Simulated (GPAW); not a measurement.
# Charge redistribution in CdSe

CdSe in the hexagonal space group P6₃mc, with a = 4.391 Å and c = 7.108 Å. Plotted is the PBE density from GPAW (a 450 eV cutoff and 5 × 5 × 3 k-points) minus the superposed densities of free spherical atoms, in a plane that holds the shortest Cd–Se distance. The geometry is the one relaxed with PBE. Orange marks more electrons than in the free atoms, purple fewer; grey discs hide the 0.65 Å about each nucleus in or near the plane.

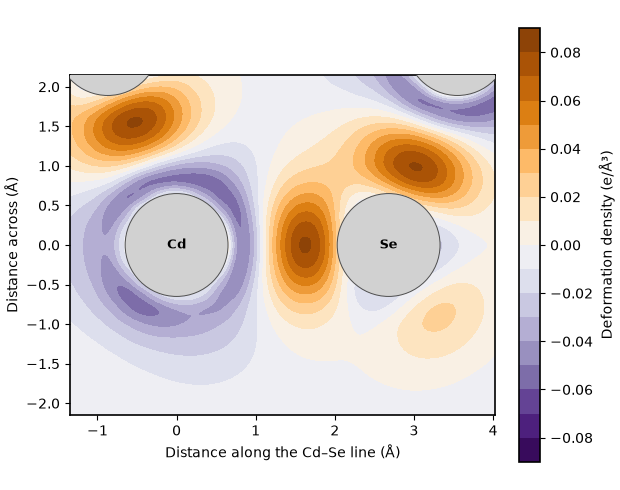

Cd and Se are 2.68 Å apart. Halfway between them the deformation density is 0.057 e/Å³. Counted over the region closer to an atom than to any other, the charges are Se −0.32 e and Cd +0.32 e (positive where electrons were lost). Charges counted in this way are much smaller than oxidation numbers. In the whole cell, more than half an ångström from the nuclei, the deformation density runs from −0.070 to 0.120 e/Å³.

Values given without a source come from calculations.

The run (GPAW, SCF and density, PBE, CdSe, 4 atoms, k-mesh 5×5×3, cutoff 450 eV) took 7.3 s on 4 MPI ranks of Arm Neoverse V2, shared host.
